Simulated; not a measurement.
**Run report: SiNH₄F₃, molecular dynamics (part 1 of 3)**

- system: SiNH₄F₃
- method: UKS B3LYP-D4/def2-SVP

It belongs to a series of runs on one base structure; here: dynamics from the highest image of the converged band. Figures and captions count atoms from 1; the log counts them from 0 in places.

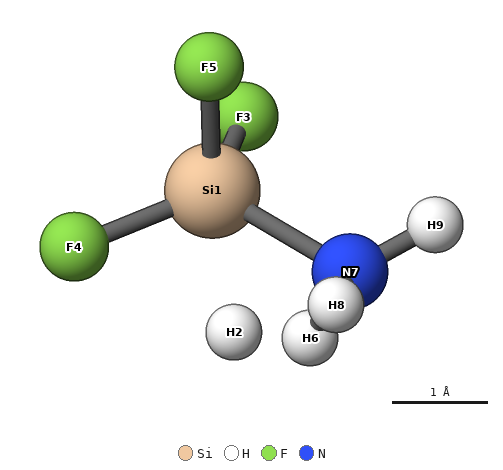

Fig. 1: The input geometry (ball-and-stick view, seen at a tilt; atoms are numbered from 1 in the order of the input). Bond lengths as drawn: F–Si 1.61 to 1.63 Å, H–N 1.02 to 1.28 Å and N–Si 1.85 Å.

The input:
```yaml
crystal:
  periodic: [false, false, false]
  atoms:
    - { symbol: Si, position_ang: [-0.648258, -0.387048, -0.108764] }
    - { symbol: H, position_ang: [0.694197, -1.34471, 0.542086] }
    - { symbol: F, position_ang: [-0.581632, -1.368195, -1.388836] }
    - { symbol: F, position_ang: [-1.41884, -0.74451, 1.26425] }
    - { symbol: F, position_ang: [-1.741457, 0.669902, -0.700334] }
    - { symbol: H, position_ang: [1.145244, -0.36547, 0.427868] }
    - { symbol: "N", position_ang: [0.77142, 0.796024, 0.045245] }
    - { symbol: H, position_ang: [0.661273, 1.536187, 0.744935] }
    - { symbol: H, position_ang: [1.118155, 1.207821, -0.826449] }
magnetization:
  spin_polarized: true
basis:
  gaussian: { orbitals: def2-SVP }
hamiltonian:
  xc: b3lyp
  dispersion: d4
md:
  timestep: 0.5
  n_steps: 200
  ensemble: nve
  temperature: 300.0
  initial_velocities: maxwell_boltzmann
  seed: 8793
```

Hardware: 2 threads of Intel Xeon @ 2.90GHz (Ice Lake), 16 GiB of memory available, shared host.

Launch command:
```bash
dft run input.yaml --threads 2 --pin off --max-ram 3072MiB --backend cpu --events-out ev --progress --plain --runs-dir out
```

Log:
```
Engine: dft, x86_64-unknown-linux-gnu
Functional definition: B3LYP
  parameter a0 = 0.2
  parameter ax = 0.72
  parameter ac = 0.81
  exchange = (1 - a0 - ax)*slater_x + ax*b88_x + a0*exact_x
  correlation = (1 - ac)*vwn_rpa_c + ac*lyp_c
961 factors; integrals over basis functions are off by at most 3.6e-4 eV
mean field evaluation 1: about -17569.7169 eV, gradient 4.7e1 eV
mean field evaluation 2: about -17561.4041 eV, gradient 6.7e1 eV
mean field evaluation 4: about -17577.0530 eV, gradient 1.7e0 eV
mean field evaluation 8: about -17577.0747 eV, gradient 5.8e-2 eV
mean field -17577.07475355 eV, -645.9455830239 hartree, gradient 2.2e-5 eV, S^2 0.000000; 0 other end points of the search recorded, 0 dependent functions left out
the calculation of the forces begins
reference -17577.07496192 eV, -645.9455906812 hartree; 26, 26 occupied and 68, 68 virtual orbitals, 961 factors
md step     0: t =     0.00 fs  T =   300.0 K  F+E_penalty+E_count = -17577.32438951 eV  E_kin = 0.271446 eV  conserved = -17577.05294352 eV  (27 SCF iters)
these checks for a lower state are left out or cut short: starts, cluster_reference, orbital_swaps, neighbouring_geometries, increment
961 factors; integrals over basis functions are off by at most 3.5e-4 eV
mean field evaluation 16: about -17577.0593 eV, gradient 5.3e-1 eV
mean field -17577.07245216 eV, -645.9454984493 hartree, gradient 4.8e-5 eV, S^2 0.000000; 0 other end points of the search recorded, 0 dependent functions left out
the calculation of the forces begins
reference -17577.07266050 eV, -645.9455061058 hartree; 26, 26 occupied and 68, 68 virtual orbitals, 961 factors
md step     1: t =     0.50 fs  T =   297.0 K  F+E_penalty+E_count = -17577.32162382 eV  E_kin = 0.268699 eV  conserved = -17577.05292462 eV  (27 SCF iters, 3 dispersion substeps)
[... from here on the SCF iterations and repeated set-up lines of each step are left out, up to the last step ...]
md step     2: t =     1.00 fs  T =   288.4 K  F+E_penalty+E_count = -17577.31385536 eV  E_kin = 0.260987 eV  conserved = -17577.05286843 eV  (27 SCF iters, 3 dispersion substeps)
md step     3: t =     1.50 fs  T =   275.4 K  F+E_penalty+E_count = -17577.30196797 eV  E_kin = 0.249177 eV  conserved = -17577.05279060 eV  (27 SCF iters, 3 dispersion substeps)
md step     4: t =     2.00 fs  T =   259.1 K  F+E_penalty+E_count = -17577.28718205 eV  E_kin = 0.234472 eV  conserved = -17577.05271042 eV  (24 SCF iters, 3 dispersion substeps)
md step     5: t =     2.50 fs  T =   241.1 K  F+E_penalty+E_count = -17577.27075962 eV  E_kin = 0.218117 eV  conserved = -17577.05264278 eV  (25 SCF iters, 3 dispersion substeps)
md step     6: t =     3.00 fs  T =   222.3 K  F+E_penalty+E_count = -17577.25376885 eV  E_kin = 0.201175 eV  conserved = -17577.05259429 eV  (24 SCF iters, 3 dispersion substeps)
md step     7: t =     3.50 fs  T =   203.8 K  F+E_penalty+E_count = -17577.23698552 eV  E_kin = 0.184425 eV  conserved = -17577.05256070 eV  (24 SCF iters, 3 dispersion substeps)
md step     8: t =     4.00 fs  T =   186.1 K  F+E_penalty+E_count = -17577.22095217 eV  E_kin = 0.168420 eV  conserved = -17577.05253202 eV  (24 SCF iters, 3 dispersion substeps)
md step     9: t =     4.50 fs  T =   169.8 K  F+E_penalty+E_count = -17577.20613460 eV  E_kin = 0.153637 eV  conserved = -17577.05249801 eV  (24 SCF iters, 3 dispersion substeps)
md step    10: t =     5.00 fs  T =   155.4 K  F+E_penalty+E_count = -17577.19308247 eV  E_kin = 0.140629 eV  conserved = -17577.05245359 eV  (24 SCF iters, 3 dispersion substeps)
md step    11: t =     5.50 fs  T =   143.8 K  F+E_penalty+E_count = -17577.18250445 eV  E_kin = 0.130102 eV  conserved = -17577.05240226 eV  (24 SCF iters, 3 dispersion substeps)
md step    12: t =     6.00 fs  T =   135.8 K  F+E_penalty+E_count = -17577.17521020 eV  E_kin = 0.122855 eV  conserved = -17577.05235550 eV  (25 SCF iters, 3 dispersion substeps)
md step    13: t =     6.50 fs  T =   132.2 K  F+E_penalty+E_count = -17577.17193368 eV  E_kin = 0.119606 eV  conserved = -17577.05232751 eV  (25 SCF iters, 3 dispersion substeps)
md step    14: t =     7.00 fs  T =   133.5 K  F+E_penalty+E_count = -17577.17311251 eV  E_kin = 0.120784 eV  conserved = -17577.05232856 eV  (25 SCF iters, 3 dispersion substeps)
md step    15: t =     7.50 fs  T =   139.7 K  F+E_penalty+E_count = -17577.17872797 eV  E_kin = 0.126368 eV  conserved = -17577.05236012 eV  (25 SCF iters, 3 dispersion substeps)
md step    16: t =     8.00 fs  T =   150.2 K  F+E_penalty+E_count = -17577.18829036 eV  E_kin = 0.135879 eV  conserved = -17577.05241102 eV  (25 SCF iters, 3 dispersion substeps)
md step    17: t =     8.50 fs  T =   164.2 K  F+E_penalty+E_count = -17577.20100567 eV  E_kin = 0.148543 eV  conserved = -17577.05246264 eV  (25 SCF iters, 3 dispersion substeps)
md step    18: t =     9.00 fs  T =   180.8 K  F+E_penalty+E_count = -17577.21606614 eV  E_kin = 0.163571 eV  conserved = -17577.05249519 eV  (25 SCF iters, 3 dispersion substeps)
md step    19: t =     9.50 fs  T =   199.4 K  F+E_penalty+E_count = -17577.23295858 eV  E_kin = 0.180463 eV  conserved = -17577.05249541 eV  (26 SCF iters, 3 dispersion substeps)
md step    20: t =    10.00 fs  T =   220.2 K  F+E_penalty+E_count = -17577.25167040 eV  E_kin = 0.199209 eV  conserved = -17577.05246171 eV  (28 SCF iters, 3 dispersion substeps)
md step    21: t =    10.50 fs  T =   243.5 K  F+E_penalty+E_count = -17577.27271225 eV  E_kin = 0.220308 eV  conserved = -17577.05240445 eV  (30 SCF iters, 3 dispersion substeps)
md step    22: t =    11.00 fs  T =   270.3 K  F+E_penalty+E_count = -17577.29695161 eV  E_kin = 0.244608 eV  conserved = -17577.05234352 eV  (27 SCF iters, 3 dispersion substeps)
md step    23: t =    11.50 fs  T =   301.7 K  F+E_penalty+E_count = -17577.32531976 eV  E_kin = 0.273019 eV  conserved = -17577.05230087 eV  (28 SCF iters, 3 dispersion substeps)
md step    24: t =    12.00 fs  T =   338.4 K  F+E_penalty+E_count = -17577.35850784 eV  E_kin = 0.306213 eV  conserved = -17577.05229500 eV  (28 SCF iters, 3 dispersion substeps)
md step    25: t =    12.50 fs  T =   380.6 K  F+E_penalty+E_count = -17577.39673376 eV  E_kin = 0.344394 eV  conserved = -17577.05233937 eV  (27 SCF iters, 3 dispersion substeps)
md step    26: t =    13.00 fs  T =   427.8 K  F+E_penalty+E_count = -17577.43955953 eV  E_kin = 0.387116 eV  conserved = -17577.05244339 eV  (26 SCF iters, 3 dispersion substeps)
md step    27: t =    13.50 fs  T =   478.7 K  F+E_penalty+E_count = -17577.48571660 eV  E_kin = 0.433111 eV  conserved = -17577.05260522 eV  (26 SCF iters, 3 dispersion substeps)
md step    28: t =    14.00 fs  T =   530.9 K  F+E_penalty+E_count = -17577.53313101 eV  E_kin = 0.480337 eV  conserved = -17577.05279415 eV  (26 SCF iters, 3 dispersion substeps)
md step    29: t =    14.50 fs  T =   581.9 K  F+E_penalty+E_count = -17577.57949188 eV  E_kin = 0.526556 eV  conserved = -17577.05293631 eV  (26 SCF iters, 3 dispersion substeps)
md step    30: t =    15.00 fs  T =   630.6 K  F+E_penalty+E_count = -17577.62346735 eV  E_kin = 0.570538 eV  conserved = -17577.05292934 eV  (26 SCF iters, 3 dispersion substeps)
md step    31: t =    15.50 fs  T =   678.0 K  F+E_penalty+E_count = -17577.66619887 eV  E_kin = 0.613487 eV  conserved = -17577.05271152 eV  (26 SCF iters, 3 dispersion substeps)
md step    32: t =    16.00 fs  T =   728.9 K  F+E_penalty+E_count = -17577.71194074 eV  E_kin = 0.659565 eV  conserved = -17577.05237605 eV  (26 SCF iters, 3 dispersion substeps)
md step    33: t =    16.50 fs  T =   789.1 K  F+E_penalty+E_count = -17577.76618056 eV  E_kin = 0.713992 eV  conserved = -17577.05218884 eV  (26 SCF iters, 3 dispersion substeps)
md step    34: t =    17.00 fs  T =   860.9 K  F+E_penalty+E_count = -17577.83129687 eV  E_kin = 0.778920 eV  conserved = -17577.05237650 eV  (26 SCF iters, 3 dispersion substeps)
md step    35: t =    17.50 fs  T =   940.2 K  F+E_penalty+E_count = -17577.90355551 eV  E_kin = 0.850692 eV  conserved = -17577.05286377 eV  (27 SCF iters, 3 dispersion substeps)
md step    36: t =    18.00 fs  T =  1018.6 K  F+E_penalty+E_count = -17577.97501097 eV  E_kin = 0.921679 eV  conserved = -17577.05333244 eV  (27 SCF iters, 3 dispersion substeps)
md step    37: t =    18.50 fs  T =  1088.5 K  F+E_penalty+E_count = -17578.03840314 eV  E_kin = 0.984888 eV  conserved = -17577.05351555 eV  (27 SCF iters, 3 dispersion substeps)
md step    38: t =    19.00 fs  T =  1146.7 K  F+E_penalty+E_count = -17578.09090437 eV  E_kin = 1.037530 eV  conserved = -17577.05337416 eV  (27 SCF iters, 3 dispersion substeps)
md step    39: t =    19.50 fs  T =  1195.4 K  F+E_penalty+E_count = -17578.13463916 eV  E_kin = 1.081589 eV  conserved = -17577.05304994 eV  (27 SCF iters, 3 dispersion substeps)
md step    40: t =    20.00 fs  T =  1239.8 K  F+E_penalty+E_count = -17578.17451956 eV  E_kin = 1.121790 eV  conserved = -17577.05272961 eV  (27 SCF iters, 3 dispersion substeps)
md step    41: t =    20.50 fs  T =  1285.1 K  F+E_penalty+E_count = -17578.21534300 eV  E_kin = 1.162795 eV  conserved = -17577.05254800 eV  (27 SCF iters, 3 dispersion substeps)
md step    42: t =    21.00 fs  T =  1334.2 K  F+E_penalty+E_count = -17578.25980179 eV  E_kin = 1.207230 eV  conserved = -17577.05257190 eV  (27 SCF iters, 3 dispersion substeps)
md step    43: t =    21.50 fs  T =  1386.8 K  F+E_penalty+E_count = -17578.30758703 eV  E_kin = 1.254771 eV  conserved = -17577.05281561 eV  (26 SCF iters, 3 dispersion substeps)
md step    44: t =    22.00 fs  T =  1438.9 K  F+E_penalty+E_count = -17578.35512050 eV  E_kin = 1.301906 eV  conserved = -17577.05321454 eV  (29 SCF iters, 3 dispersion substeps)
md step    45: t =    22.50 fs  T =  1484.1 K  F+E_penalty+E_count = -17578.39645960 eV  E_kin = 1.342874 eV  conserved = -17577.05358594 eV  (26 SCF iters, 3 dispersion substeps)
md step    46: t =    23.00 fs  T =  1516.9 K  F+E_penalty+E_count = -17578.42619275 eV  E_kin = 1.372520 eV  conserved = -17577.05367231 eV  (26 SCF iters, 3 dispersion substeps)
md step    47: t =    23.50 fs  T =  1536.3 K  F+E_penalty+E_count = -17578.44341444 eV  E_kin = 1.390094 eV  conserved = -17577.05332022 eV  (26 SCF iters, 3 dispersion substeps)
md step    48: t =    24.00 fs  T =  1548.5 K  F+E_penalty+E_count = -17578.45381662 eV  E_kin = 1.401109 eV  conserved = -17577.05270783 eV  (27 SCF iters, 3 dispersion substeps)
md step    49: t =    24.50 fs  T =  1563.2 K  F+E_penalty+E_count = -17578.46673757 eV  E_kin = 1.414419 eV  conserved = -17577.05231875 eV  (27 SCF iters, 3 dispersion substeps)
md step    50: t =    25.00 fs  T =  1586.5 K  F+E_penalty+E_count = -17578.48799665 eV  E_kin = 1.435508 eV  conserved = -17577.05248817 eV  (27 SCF iters, 3 dispersion substeps)
md step    51: t =    25.50 fs  T =  1615.9 K  F+E_penalty+E_count = -17578.51508828 eV  E_kin = 1.462070 eV  conserved = -17577.05301826 eV  (27 SCF iters, 3 dispersion substeps)
md step    52: t =    26.00 fs  T =  1643.0 K  F+E_penalty+E_count = -17578.54000626 eV  E_kin = 1.486583 eV  conserved = -17577.05342370 eV  (27 SCF iters, 3 dispersion substeps)
md step    53: t =    26.50 fs  T =  1661.0 K  F+E_penalty+E_count = -17578.55635076 eV  E_kin = 1.502918 eV  conserved = -17577.05343301 eV  (28 SCF iters, 3 dispersion substeps)
md step    54: t =    27.00 fs  T =  1669.4 K  F+E_penalty+E_count = -17578.56362518 eV  E_kin = 1.510507 eV  conserved = -17577.05311828 eV  (27 SCF iters, 3 dispersion substeps)
md step    55: t =    27.50 fs  T =  1673.0 K  F+E_penalty+E_count = -17578.56642699 eV  E_kin = 1.513724 eV  conserved = -17577.05270331 eV  (28 SCF iters, 3 dispersion substeps)
md step    56: t =    28.00 fs  T =  1678.4 K  F+E_penalty+E_count = -17578.57104090 eV  E_kin = 1.518660 eV  conserved = -17577.05238078 eV  (28 SCF iters, 3 dispersion substeps)
md step    57: t =    28.50 fs  T =  1691.1 K  F+E_penalty+E_count = -17578.58238369 eV  E_kin = 1.530132 eV  conserved = -17577.05225174 eV  (27 SCF iters, 3 dispersion substeps)
md step    58: t =    29.00 fs  T =  1713.2 K  F+E_penalty+E_count = -17578.60245188 eV  E_kin = 1.550104 eV  conserved = -17577.05234752 eV  (28 SCF iters, 3 dispersion substeps)
md step    59: t =    29.50 fs  T =  1743.1 K  F+E_penalty+E_count = -17578.62983153 eV  E_kin = 1.577189 eV  conserved = -17577.05264216 eV  (27 SCF iters, 3 dispersion substeps)
md step    60: t =    30.00 fs  T =  1776.1 K  F+E_penalty+E_count = -17578.66004639 eV  E_kin = 1.607032 eV  conserved = -17577.05301459 eV  (27 SCF iters, 3 dispersion substeps)
md step    61: t =    30.50 fs  T =  1806.2 K  F+E_penalty+E_count = -17578.68750782 eV  E_kin = 1.634273 eV  conserved = -17577.05323442 eV  (27 SCF iters, 3 dispersion substeps)
md step    62: t =    31.00 fs  T =  1830.3 K  F+E_penalty+E_count = -17578.70914078 eV  E_kin = 1.656060 eV  conserved = -17577.05308105 eV  (27 SCF iters, 3 dispersion substeps)
md step    63: t =    31.50 fs  T =  1851.2 K  F+E_penalty+E_count = -17578.72757962 eV  E_kin = 1.674995 eV  conserved = -17577.05258502 eV  (27 SCF iters, 3 dispersion substeps)
md step    64: t =    32.00 fs  T =  1876.9 K  F+E_penalty+E_count = -17578.75041482 eV  E_kin = 1.698275 eV  conserved = -17577.05213940 eV  (27 SCF iters, 3 dispersion substeps)
md step    65: t =    32.50 fs  T =  1914.3 K  F+E_penalty+E_count = -17578.78425371 eV  E_kin = 1.732069 eV  conserved = -17577.05218443 eV  (27 SCF iters, 3 dispersion substeps)
md step    66: t =    33.00 fs  T =  1962.5 K  F+E_penalty+E_count = -17578.82837756 eV  E_kin = 1.775671 eV  conserved = -17577.05270667 eV  (29 SCF iters, 3 dispersion substeps)
md step    67: t =    33.50 fs  T =  2013.3 K  F+E_penalty+E_count = -17578.87494794 eV  E_kin = 1.821698 eV  conserved = -17577.05325039 eV  (27 SCF iters, 3 dispersion substeps)
md step    68: t =    34.00 fs  T =  2058.0 K  F+E_penalty+E_count = -17578.91557596 eV  E_kin = 1.862144 eV  conserved = -17577.05343169 eV  (27 SCF iters, 3 dispersion substeps)
md step    69: t =    34.50 fs  T =  2093.1 K  F+E_penalty+E_count = -17578.94715167 eV  E_kin = 1.893919 eV  conserved = -17577.05323227 eV  (27 SCF iters, 3 dispersion substeps)
md step    70: t =    35.00 fs  T =  2121.5 K  F+E_penalty+E_count = -17578.97241330 eV  E_kin = 1.919537 eV  conserved = -17577.05287609 eV  (28 SCF iters, 3 dispersion substeps)
md step    71: t =    35.50 fs  T =  2148.6 K  F+E_penalty+E_count = -17578.99669754 eV  E_kin = 1.944104 eV  conserved = -17577.05259352 eV  (27 SCF iters, 3 dispersion substeps)
md step    72: t =    36.00 fs  T =  2179.2 K  F+E_penalty+E_count = -17579.02431837 eV  E_kin = 1.971805 eV  conserved = -17577.05251359 eV  (27 SCF iters, 3 dispersion substeps)
md step    73: t =    36.50 fs  T =  2214.6 K  F+E_penalty+E_count = -17579.05649251 eV  E_kin = 2.003825 eV  conserved = -17577.05266793 eV  (27 SCF iters, 3 dispersion substeps)
md step    74: t =    37.00 fs  T =  2252.2 K  F+E_penalty+E_count = -17579.09083575 eV  E_kin = 2.037820 eV  conserved = -17577.05301569 eV  (27 SCF iters, 3 dispersion substeps)
md step    75: t =    37.50 fs  T =  2286.1 K  F+E_penalty+E_count = -17579.12197559 eV  E_kin = 2.068539 eV  conserved = -17577.05343659 eV  (27 SCF iters, 3 dispersion substeps)
md step    76: t =    38.00 fs  T =  2309.6 K  F+E_penalty+E_count = -17579.14349259 eV  E_kin = 2.089775 eV  conserved = -17577.05371782 eV  (27 SCF iters, 3 dispersion substeps)
md step    77: t =    38.50 fs  T =  2318.3 K  F+E_penalty+E_count = -17579.15130878 eV  E_kin = 2.097678 eV  conserved = -17577.05363116 eV  (27 SCF iters, 3 dispersion substeps)
md step    78: t =    39.00 fs  T =  2314.2 K  F+E_penalty+E_count = -17579.14708275 eV  E_kin = 2.093946 eV  conserved = -17577.05313698 eV  (27 SCF iters, 3 dispersion substeps)
md step    79: t =    39.50 fs  T =  2305.4 K  F+E_penalty+E_count = -17579.13850539 eV  E_kin = 2.085946 eV  conserved = -17577.05255895 eV  (27 SCF iters, 3 dispersion substeps)
md step    80: t =    40.00 fs  T =  2300.8 K  F+E_penalty+E_count = -17579.13425392 eV  E_kin = 2.081854 eV  conserved = -17577.05240024 eV  (27 SCF iters, 3 dispersion substeps)
md step    81: t =    40.50 fs  T =  2303.1 K  F+E_penalty+E_count = -17579.13667357 eV  E_kin = 2.083862 eV  conserved = -17577.05281176 eV  (27 SCF iters, 3 dispersion substeps)
md step    82: t =    41.00 fs  T =  2305.7 K  F+E_penalty+E_count = -17579.13963887 eV  E_kin = 2.086234 eV  conserved = -17577.05340512 eV  (27 SCF iters, 3 dispersion substeps)
md step    83: t =    41.50 fs  T =  2299.3 K  F+E_penalty+E_count = -17579.13413768 eV  E_kin = 2.080443 eV  conserved = -17577.05369436 eV  (27 SCF iters, 3 dispersion substeps)
md step    84: t =    42.00 fs  T =  2278.9 K  F+E_penalty+E_count = -17579.11549820 eV  E_kin = 2.061967 eV  conserved = -17577.05353077 eV  (27 SCF iters, 3 dispersion substeps)
md step    85: t =    42.50 fs  T =  2246.7 K  F+E_penalty+E_count = -17579.08591422 eV  E_kin = 2.032827 eV  conserved = -17577.05308751 eV  (27 SCF iters, 3 dispersion substeps)
md step    86: t =    43.00 fs  T =  2209.8 K  F+E_penalty+E_count = -17579.05205785 eV  E_kin = 1.999432 eV  conserved = -17577.05262575 eV  (27 SCF iters, 3 dispersion substeps)
md step    87: t =    43.50 fs  T =  2175.8 K  F+E_penalty+E_count = -17579.02105469 eV  E_kin = 1.968714 eV  conserved = -17577.05234025 eV  (27 SCF iters, 3 dispersion substeps)
md step    88: t =    44.00 fs  T =  2149.6 K  F+E_penalty+E_count = -17578.99735274 eV  E_kin = 1.945029 eV  conserved = -17577.05232364 eV  (29 SCF iters, 3 dispersion substeps)
md step    89: t =    44.50 fs  T =  2131.5 K  F+E_penalty+E_count = -17578.98121867 eV  E_kin = 1.928644 eV  conserved = -17577.05257455 eV  (26 SCF iters, 3 dispersion substeps)
md step    90: t =    45.00 fs  T =  2117.3 K  F+E_penalty+E_count = -17578.96875338 eV  E_kin = 1.915761 eV  conserved = -17577.05299197 eV  (27 SCF iters, 3 dispersion substeps)
md step    91: t =    45.50 fs  T =  2100.1 K  F+E_penalty+E_count = -17578.95354372 eV  E_kin = 1.900181 eV  conserved = -17577.05336313 eV  (26 SCF iters, 3 dispersion substeps)
md step    92: t =    46.00 fs  T =  2074.1 K  F+E_penalty+E_count = -17578.93006716 eV  E_kin = 1.876646 eV  conserved = -17577.05342078 eV  (26 SCF iters, 3 dispersion substeps)
md step    93: t =    46.50 fs  T =  2038.8 K  F+E_penalty+E_count = -17578.89775442 eV  E_kin = 1.844725 eV  conserved = -17577.05302907 eV  (27 SCF iters, 3 dispersion substeps)
md step    94: t =    47.00 fs  T =  2000.8 K  F+E_penalty+E_count = -17578.86277523 eV  E_kin = 1.810368 eV  conserved = -17577.05240733 eV  (27 SCF iters, 3 dispersion substeps)
md step    95: t =    47.50 fs  T =  1969.9 K  F+E_penalty+E_count = -17578.83449411 eV  E_kin = 1.782429 eV  conserved = -17577.05206486 eV  (27 SCF iters, 3 dispersion substeps)
md step    96: t =    48.00 fs  T =  1951.4 K  F+E_penalty+E_count = -17578.81797834 eV  E_kin = 1.765673 eV  conserved = -17577.05230582 eV  (27 SCF iters, 3 dispersion substeps)
md step    97: t =    48.50 fs  T =  1941.6 K  F+E_penalty+E_count = -17578.80964233 eV  E_kin = 1.756763 eV  conserved = -17577.05287911 eV  (27 SCF iters, 3 dispersion substeps)
md step    98: t =    49.00 fs  T =  1931.4 K  F+E_penalty+E_count = -17578.80081507 eV  E_kin = 1.747526 eV  conserved = -17577.05328934 eV  (27 SCF iters, 3 dispersion substeps)
md step    99: t =    49.50 fs  T =  1913.9 K  F+E_penalty+E_count = -17578.78500776 eV  E_kin = 1.731713 eV  conserved = -17577.05329440 eV  (27 SCF iters, 3 dispersion substeps)
md step   100: t =    50.00 fs  T =  1888.6 K  F+E_penalty+E_count = -17578.76179452 eV  E_kin = 1.708802 eV  conserved = -17577.05299272 eV  (27 SCF iters, 3 dispersion substeps)
```

The B3LYP-D4/def2-SVP dynamics run behind this (9 atoms in its input) took 7.2 min (wall time) on 2 threads of Intel Xeon Platinum 8375C (Ice Lake). The machine was shared, so the time is rough. The program was a development build.
